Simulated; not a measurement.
HCN···CH3 (doublet)

The calculation's input:

```
crystal:
  periodic: [false, false, false]
  atoms:
    - { symbol: H, position_ang: [-0.763511, -0.270325, -0.408467] }
    - { symbol: C, position_ang: [1.250828, 0.410413, 0.637899] }
    - { symbol: C, position_ang: [-1.6936, -0.557965, -0.865941] }
    - { symbol: "N", position_ang: [-2.699268, -0.865568, -1.35706] }
    - { symbol: H, position_ang: [1.337729, -0.507812, 1.207547] }
    - { symbol: H, position_ang: [0.789757, 1.281176, 1.090078] }
    - { symbol: H, position_ang: [1.777965, 0.510082, -0.304157] }
magnetization:
  spin_polarized: true
  initial_magnetization: 1
basis:
  gaussian: { orbitals: "6-31G*" }
hamiltonian:
  xc: r2scan
  dispersion: d4
relax:
  f_tol: 0.03
  max_steps: 50
output:
  orbitals: {}
```

Run with:

```sh
dft run input.yaml --threads 2 --pin off --max-ram 3072MiB --backend cpu --events-out ev --progress --plain --runs-dir out
```

The fields are those of the run's last geometry, not of the input's.

Theory: UKS r2SCAN-D4/6-31G*.

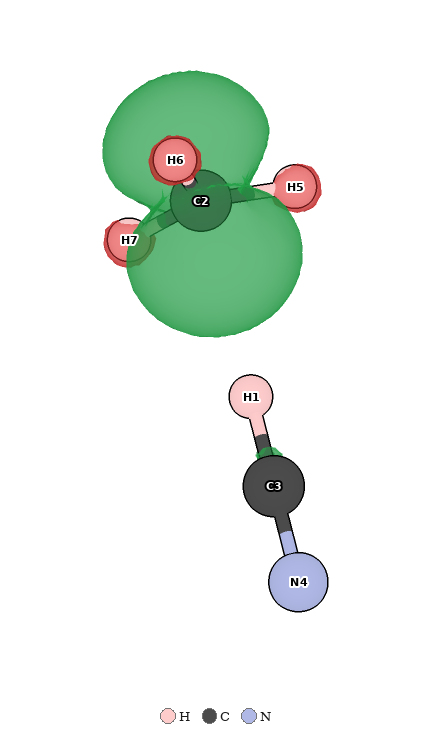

Figure 1. Isosurfaces of the spin density (α minus β) at +0.04 (green) and −0.04 e/Å³ (red), seen at an oblique angle.

Question: Where is the unpaired spin?

Answer: The unpaired spin (1 electron) lies mostly on C2 (about 0.8), in electrons by Hirshfeld's partition.

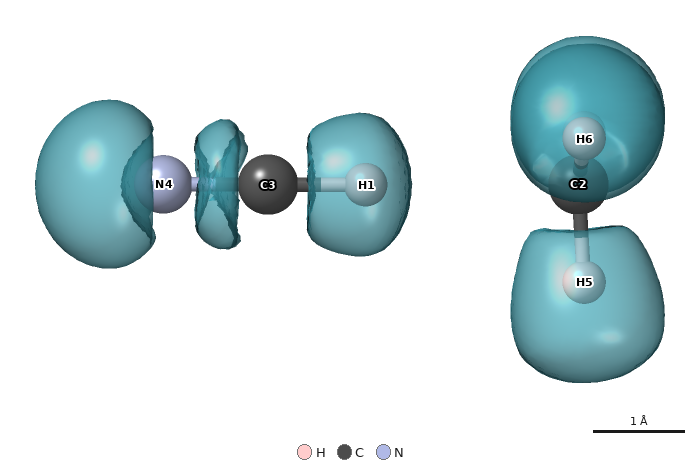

Figure 2. Isosurface of the electron localisation function at 0.8 (cyan), seen from one side. Core shells and regions of very low density are left out.

Question: Identify the bonds, lone pairs and shells in this picture.

Answer: At this value the surface marks out one region between bonded C–N atoms (shared pairs), four regions around hydrogen nuclei and one lobe on N, pointing away from the bonds (non-bonding electrons). Along the contacts the grid gives the following. C2···H1 (2.36 Å): the ELF dips to about 0.05 between them. C–N (1.16 Å): the ELF peaks at about 0.85 between the atoms: a multiple bond.

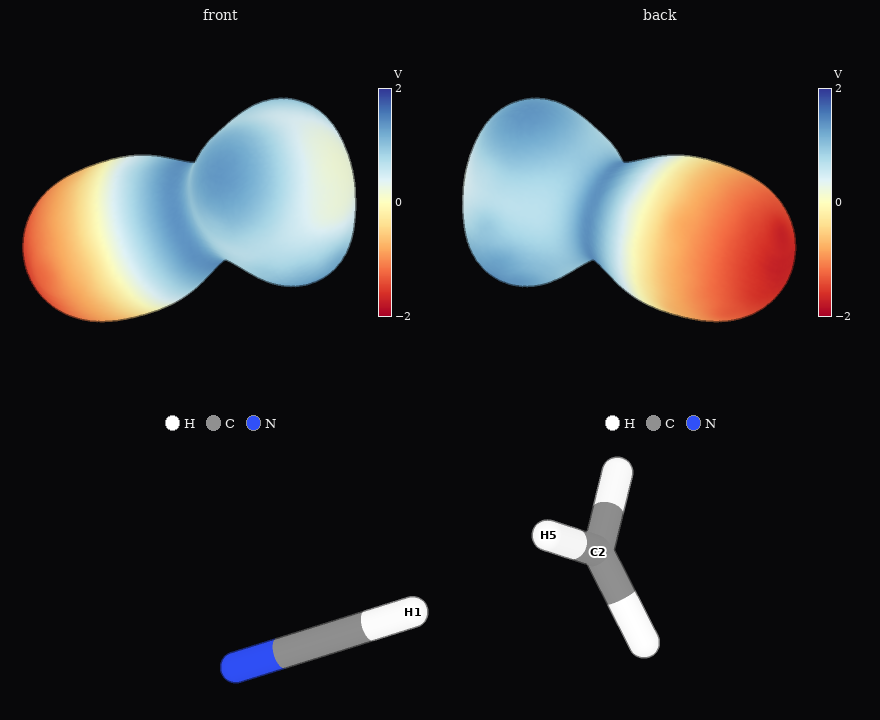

Figure 3. The molecular electrostatic potential painted on the density surface at 0.002 e/bohr³, seen from the front and from behind; the colour scale runs from red (negative) to blue (positive). The bare structure is drawn below in the same view.

Question: Where is the surface potential most negative and most positive?

Answer: The most negative region (about −1.7 V) lies over N4, the most positive (about +1.4 V) over H1, H5, H6 and H7. N4 is a likely acceptor of a hydrogen bond.

Run time: the r2SCAN-D4/6-31G* relaxation behind this (7 atoms in its input) took 3.8 s on 2 threads of Intel Xeon Platinum 8488C (Sapphire Rapids), with a peak memory of 0.17 GiB. The host was shared with other jobs. The program was a development build.
